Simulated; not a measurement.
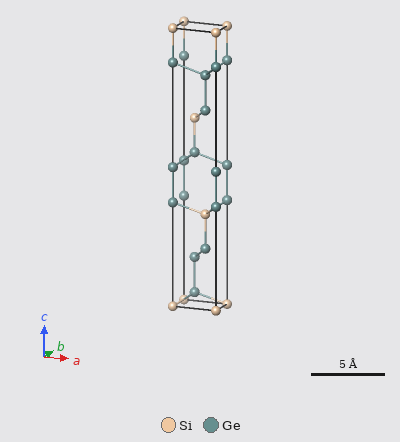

The structure as given in the input (ball-and-stick view of the cell 3 times as large as that of the calculation, set on its symmetry axes, seen slightly off an axis). An atom can appear more than once, as a periodic image. Near neighbours in the periodic cell (some may lie outside the picture): Si has 4 Ge at 2.40 to 2.42 Å; Ge has 4 Ge at 2.44 to 2.46 Å; Ge has 1 Ge at 2.46 Å and 3 Si at 2.42 Å; Ge has 3 Ge at 2.44 Å and 1 Si at 2.40 Å.

# GW calculation, with input and output: Ge3Si

Ge3Si (R3m, 4 atoms in the cell), computed with G0W0 on PBE, plane waves, PAW, no spin polarisation.

The structure was built on a prototype by a generator. The geometry comes from this level: r2SCAN.

**The input**
```yaml
crystal:
  lattice:
    - [1.9838896584, 1.1453992283, 6.4671923426]
    - [-1.9838896584, 1.1453992283, 6.4671923426]
    - [0.0, -2.2907984566, 6.4671923426]
  atoms:
    - { symbol: Si, position: [1.0000856435, 8.56435e-05, 8.56435e-05] }
    - { symbol: Ge, position: [0.5000462168, 0.5000462168, 0.5000462168] }
    - { symbol: Ge, position: [0.3734068926, 0.3734068926, 0.3734068926] }
    - { symbol: Ge, position: [0.8764612472, 0.8764612472, 0.8764612472] }
kpoints:
  mp_grid: { grid: [4, 4, 4] }
hamiltonian:
  xc: pbe
scf:
  occupations: { method: fixed }
gw:
  n_empty_bands: 263
  ecut_chi: 120
  qp_bands: [v2, c2]
  qp_kpoints: band_edges
  screening: { model: contour_deformation }
```

Hardware: 2 threads of Arm Neoverse V2, 24 GiB of memory available, shared host.

Launched with:
```bash
dft run input.yaml --threads 2 --pin off --max-ram 2211MiB --backend cpu --events-out ev --progress --plain --runs-dir out
```

**The program's output**
```
Engine: dft, aarch64-unknown-linux-gnu
Pseudopotentials: kind: paw
Pseudopotential: Si, paw, valence charge 4, recommended cutoff 420 eV (normal), Si.paw
Pseudopotential: Ge, paw, valence charge 14, recommended cutoff 420 eV (normal), Ge.paw
Functional definition: PBE
  parameter kappa = 0.804
  parameter beta = 0.06672455060314922
  exchange = pbe_x(kappa = kappa, mu = beta*pi^2/3)
  correlation = pbe_c(beta = beta)
Crystal: 4 atoms, lattice volume = 88.174 Å³
Basis set: ecut = 420 eV, 1731 PW (Γ)
Bands: 28, of which v1, the nominal top of the filled ones, is band 23 counted from 1 (22 counted from 0)
Symmetry: 6 space group operations
Space group: R3m (ITA 160), of the structure as read, at distance tolerance 4.5e-5 Å
k-points: 13 of 64 (time reversal used)
Non-local potential: Si, projectors of the file, l = 0: 2, l = 1: 2, l = 2: 2
Non-local potential: Ge, projectors of the file, l = 0: 2, l = 1: 2, l = 2: 3, l = 3: 1
PAW form: soft (Blöchl's): semilocal exchange-correlation on the pseudo side does not see the compensation charge
PAW one-centre angular grid: Si, 110 points (default); XC on 64 Gauss nodes
PAW one-centre angular grid: Ge, 590 points (default); XC on 64 Gauss nodes
Initial density: superposition of atomic densities (neutral atoms: chi_scale 0, normalization atom), corrected by the library's trained network
Initial wavefunctions: pseudopotential atomic-orbital guess
Functional: x = pbe(κ = 0.804, μ = 0.2195149727645171), c = pbe(β = 0.06672455060314922)
SCF iter   1: F=—  HF=-13520.426835 eV  |F-HF|=—  |Δ(HF+E_count)|=         —  Δρ=1.74e-3  dr2=2.10e-3  ethr=1.77e-3  ⟨swp⟩=4.6  Hψ=1337  notcnv=0  defer=35
preconditioner: auto → Resta (q_TF=auto, 2.448 Å⁻¹)  ε∞=2.6  [insulator: Δε(μ)=0.383 eV  Ē_g=20.953 eV  n_scr=28 (ndim 8)  ℏωp=26.8 eV  f_vac=0.032  ε∞_Penn≈2.6]
SCF iter   2: F=—  HF=-13520.425408 eV  |F-HF|=—  |Δ(HF+E_count)|=   1.43e-3  Δρ=9.36e-4  dr2=5.88e-4  ethr=4.57e-6  ⟨swp⟩=2.0  Hψ=793  notcnv=0  defer=39
SCF iter   3: F=—  HF=-13520.425279 eV  |F-HF|=—  |Δ(HF+E_count)|=   1.29e-4  Δρ=4.69e-4  dr2=1.66e-4  ethr=1.28e-6  ⟨swp⟩=2.0  Hψ=656  notcnv=0  defer=39
SCF iter   4: F=—  HF=-13520.425297 eV  |F-HF|=—  |Δ(HF+E_count)|=   1.74e-5  Δρ=1.25e-4  dr2=1.04e-5  ethr=3.61e-7  ⟨swp⟩=2.4  Hψ=436  notcnv=0  defer=20
SCF iter   5: F=—  HF=-13520.425293 eV  |F-HF|=—  |Δ(HF+E_count)|=   4.04e-6  Δρ=4.32e-5  dr2=1.37e-6  ethr=2.26e-8  ⟨swp⟩=2.0  Hψ=650  notcnv=0  defer=13
SCF iter   6: F=—  HF=-13520.425293 eV  |F-HF|=—  |Δ(HF+E_count)|=   2.20e-7  Δρ=1.18e-5  dr2=1.88e-7  ethr=2.99e-9  ⟨swp⟩=2.0  Hψ=650  notcnv=0  defer=13
SCF iter   7: F=-13520.425293 eV  HF=-13520.425293 eV  |F-HF|=4.15e-8  |Δ(HF+E_count)|=   1.55e-8  Δρ=6.20e-6  dr2=2.36e-8  ethr=2.17e-10  ⟨swp⟩=7.7  Hψ=1256  notcnv=0
SCF 1 converged in 7 iterations: F = -13520.425293 eV  dr2 = 2.36e-8
  greatest PAW one-centre occupation: 0.998 electrons in one spin orbital (limit 2), on the Ge atom at site 1 (counted from 0), in its partial waves of l = 2
```

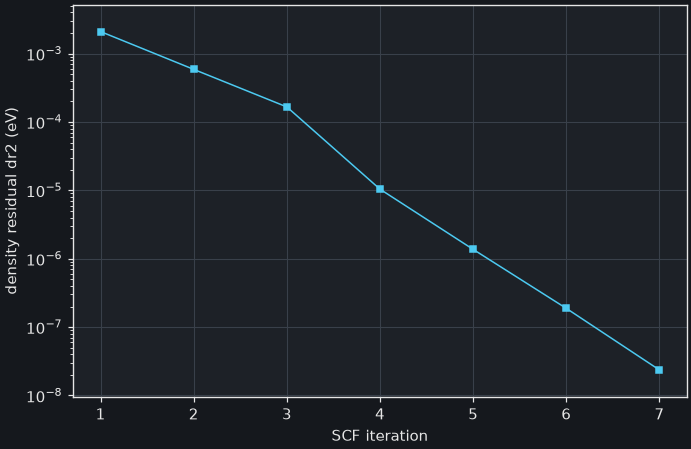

Convergence of the self-consistent field: density residual dr2 against the SCF iteration. The residual falls at every step.

```
NSCF: frozen V_eff on 13 k-points
G₀W₀ screening: q 1/13
G₀W₀ screening: q 2/13 (q-point 5)
G₀W₀ screening: q 3/13 (q-point 2)
G₀W₀ screening: q 4/13
G₀W₀ screening: q 5/13 (q-point 6)
G₀W₀ screening: q 6/13 (q-point 9)
G₀W₀ screening: q 7/13 (q-point 10)
G₀W₀ screening: q 8/13 (q-point 11)
G₀W₀ screening: q 9/13 (q-point 12)
G₀W₀ screening: q 10/13 (q-point 3)
G₀W₀ screening: q 11/13 (q-point 7)
G₀W₀ screening: q 12/13 (q-point 8)
G₀W₀ screening: q 13/13
G₀W₀ self-energy: k 1/9
G₀W₀ self-energy: k 2/9
G₀W₀ self-energy: k 3/9
G₀W₀ self-energy: k 4/9
G₀W₀ self-energy: k 5/9
G₀W₀ self-energy: k 6/9
G₀W₀ self-energy: k 7/9
G₀W₀ self-energy: k 8/9
G₀W₀ self-energy: k 9/9
NSCF: frozen V_eff on 1 k-points
NSCF: frozen V_eff on 1 k-points
NSCF: frozen V_eff on 1 k-points
SCF converged after 7 iterations
Free energy (F): -13520.425293 eV
Harris-Foulkes:  -13520.425293 eV  (|F-HF|=4.15e-8)
Internal energy: -13520.425293 eV  (E = F + TS)
E sigma→0 (E₀):  -13520.425293 eV
Fermi energy:    8.045011 eV
--- Per-component energies (eV) ---
  E_band       = -453.326211
  E_kinetic    = 375.424073
  E_local      = -7899.454408  (includes V_loc(G=0)·N_el)
  E_nonlocal   = 1282.852038
  E_hartree    = 3486.351099
  E_xc         = -281.926055
  E_vxc        = -240.688753  (∫ρ·V_xc dr)
  E_paw        = -6573.904666  (= ΣΔE_a)
  E_vpaw       = -944.173824  (= ΣTr[D̂ρ^β])
  E_aug_tail   = 0.000971  (compensation charges beyond the density's cutoff)
  E_ewald      = -3909.768345
  E_smearing   = -0.000000  (= −TS)
  E_closure    = 0.000000  (closes the sum)
  Σ components = -13520.425293   (vs F -13520.425293, Δ=0.00e0)
--- Band table (eV; the first three rows and the last of 13) ---
  k-point 0: bands = ["-16.6189", "-16.6189", "-16.6161", "-16.5521", "-16.5521", "-16.4815", "-16.4815", "-16.4656", "-16.4656", "-16.4533", "-16.3925", "-16.3521", "-16.3521", "-16.3196", "-16.3196", "-4.5507", "-2.3900", "0.6217", "6.6292", "6.6292", "8.0096", "8.0450", "8.0450", "8.4249", "8.9195", "10.5145", "10.5145", "10.5906"]
  k-point 1: bands = ["-16.6365", "-16.6281", "-16.5992", "-16.5368", "-16.5319", "-16.4822", "-16.4744", "-16.4652", "-16.4606", "-16.4537", "-16.4041", "-16.3817", "-16.3616", "-16.3133", "-16.3024", "-3.8517", "-1.8232", "0.7004", "3.8996", "4.1421", "5.9492", "6.5806", "6.6417", "9.6385", "10.0777", "10.9184", "12.5037", "12.8170"]
  k-point 2: bands = ["-16.6370", "-16.6320", "-16.5870", "-16.5428", "-16.5193", "-16.4850", "-16.4681", "-16.4671", "-16.4610", "-16.4507", "-16.4049", "-16.3850", "-16.3589", "-16.3286", "-16.2942", "-2.1437", "-1.8765", "0.7269", "1.1266", "4.3187", "4.3909", "5.5456", "5.7814", "9.2845", "9.6690", "12.2897", "12.4723", "13.4380"]
  k-point 12: bands = ["-16.6196", "-16.6196", "-16.6158", "-16.5514", "-16.5514", "-16.4820", "-16.4820", "-16.4649", "-16.4649", "-16.4532", "-16.3927", "-16.3517", "-16.3517", "-16.3203", "-16.3203", "-3.9348", "-3.6332", "3.3314", "3.7694", "6.9859", "6.9859", "7.3322", "7.3322", "8.9665", "9.0560", "11.3643", "11.3643", "11.8340"]
--- G₀W₀: contour deformation, 8 samples at zero and on the imaginary axis and 1 off it, 64 q-points, 263 empty bands' worth ---
  eigenvalues of the whole cell's RPA ε∞ on this k-mesh (on a slab, of 1 + 4πα/V) = 61.4108, 87.3312, 87.3312; static W/v taken at q = 0 is 0.011344
  bands read: the sum over 286 bands ends inside a degenerate multiplet in 1 slot, whose members it reads at an even weight; the widest, k=0: bands 286 to 287 (counted from 1) at 1/2 each
  gw.qp_kpoints: band_edges: 9 of 13 stored k-points solved, in 1 pass; an edge of the gap read off the rows below is read off those points alone
    valence top: of the k-points left out ik 10 came nearest to being solved in a further pass, in band 23 (counted from 1, as in the quasiparticle table): it holds the edge there only if its correction is more favourable than any solved in that band by at least 0.900 eV; those differ by 0.070 eV
    conduction bottom: of the k-points left out ik 10 came nearest to being solved in a further pass, in band 24 (counted from 1, as in the quasiparticle table): it holds the edge there only if its correction is more favourable than any solved in that band by at least 0.723 eV; those differ by 0.227 eV
    ik  band        ε_KS         Σx   Σc(E_QP)       V_xc       Z   E_QP_lin       E_QP  E_QP is
     0    22      8.0450   -15.5228     0.8917   -14.1851  0.7587     7.5930     7.5990  root
     0    23      8.0450   -15.5228     0.8917   -14.1851  0.7587     7.5930     7.5990  root
     0    24      8.4249   -10.5115    -3.7514   -14.3952  0.7624     8.5579     8.5571  root
     0    25      8.9195   -11.2526    -4.1156   -15.6400  0.7545     9.1964     9.1913  root
     2    22      5.5456   -15.0150     1.8541   -12.6643  0.7302     5.0421     5.0489  root
     2    23      5.7814   -15.2127     1.7518   -12.9454  0.7370     5.2598     5.2659  root
     2    24      9.2845    -6.8717    -4.0829   -10.9057  0.7580     9.2357     9.2357  root
     2    25      9.6690    -7.7498    -4.0363   -11.7150  0.7639     9.5982     9.5979  root
     3    22      7.1784   -14.8374     0.8376   -13.5751  0.7550     6.7475     6.7538  root
     3    23      7.1829   -15.1993     1.1139   -13.6261  0.7521     6.7172     6.7236  root
     3    24      9.0302    -9.6533    -3.8159   -13.5683  0.7621     9.1296     9.1292  root
     3    25      9.4532    -7.2438    -4.0664   -11.2545  0.7586     9.3977     9.3975  root
     6    22      6.6751   -15.3143     1.3687   -13.4628  0.7471     6.1859     6.1924  root
     6    23      6.6770   -14.9850     1.1039   -13.4303  0.7505     6.2198     6.2261  root
     6    24      8.4270    -9.1283    -3.6404   -12.8017  0.7662     8.4599     8.4599  root
     6    25      8.7272    -7.1711    -3.8515   -10.9239  0.7668     8.6289     8.6285  root
     7    22      7.7259   -15.3379     0.9732   -13.9187  0.7555     7.2745     7.2800  root
     7    23      7.7259   -15.3379     0.9732   -13.9187  0.7555     7.2745     7.2800  root
     7    24      8.6385    -9.4231    -3.9436   -13.4625  0.7592     8.7347     8.7343  root
     7    25      9.4412    -9.8794    -4.1986   -14.2495  0.7540     9.6141     9.6127  root
     8    22      6.0344   -14.7190     1.3673   -12.8808  0.7425     5.5568     5.5635  root
     8    23      6.5904   -15.2571     1.4041   -13.3664  0.7461     6.0977     6.1039  root
     8    24      9.0383    -7.4471    -3.7873   -11.1593  0.7635     8.9634     8.9631  root
     8    25     10.1432    -8.0044    -4.3115   -12.3549  0.7515    10.1823    10.1822  root
     9    22      5.4730   -14.7497     1.4487   -12.8680  0.7364     5.0327     5.0399  root
     9    23      6.3235   -15.1970     1.5040   -13.2008  0.7426     5.8256     5.8313  root
     9    24      8.8932    -6.9703    -3.9153   -10.7910  0.7638     8.7991     8.7987  root
     9    25      9.6376    -9.1644    -3.9754   -13.1743  0.7575     9.6722     9.6722  root
    11    22      5.6197   -14.8779     1.6412   -12.7547  0.7344     5.1310     5.1377  root
    11    23      5.7391   -14.8625     1.5143   -12.8570  0.7390     5.2417     5.2478  root
    11    24      9.3458    -7.6751    -3.8202   -11.4322  0.7657     9.2830     9.2827  root
    11    25      9.6204    -7.3509    -3.9157   -11.1829  0.7638     9.5370     9.5366  root
    12    22      7.3322   -15.4003     1.1510   -13.7866  0.7536     6.8642     6.8695  root
    12    23      7.3322   -15.4003     1.1510   -13.7866  0.7536     6.8642     6.8695  root
    12    24      8.9665    -9.0313    -4.1278   -13.2785  0.7540     9.0864     9.0859  root
    12    25      9.0560    -9.6540    -4.0416   -13.8135  0.7605     9.1745     9.1739  root
```

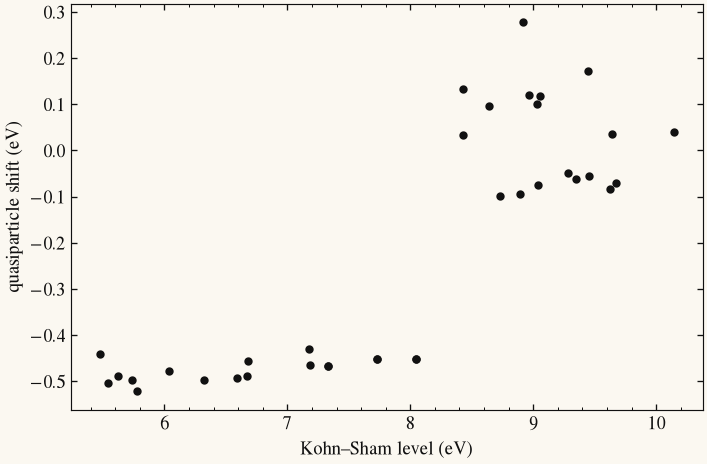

Quasiparticle corrections (linearised) against the Kohn–Sham levels, for the bands and k-points computed. On this mesh the gap goes from 0.38 to 0.86 eV.

**Key numbers**

| quantity | value |
| --- | --- |
| outcome | converged |
| space group (tolerance 0.01 Å) | R3m (160) |
| electrons treated | 46 |
| free energy | −13520.4253 eV |
| Fermi energy | 8.045 eV |
| gap on the k-point mesh | 0.38 eV |
| quasiparticle gap on the mesh | 0.86 eV |
| wall time | 4.3 min (CPU time 8.2 min) |
| peak memory | 0.83 GiB |

**Remarks**

The GW levels are not extrapolated in basis or mesh.
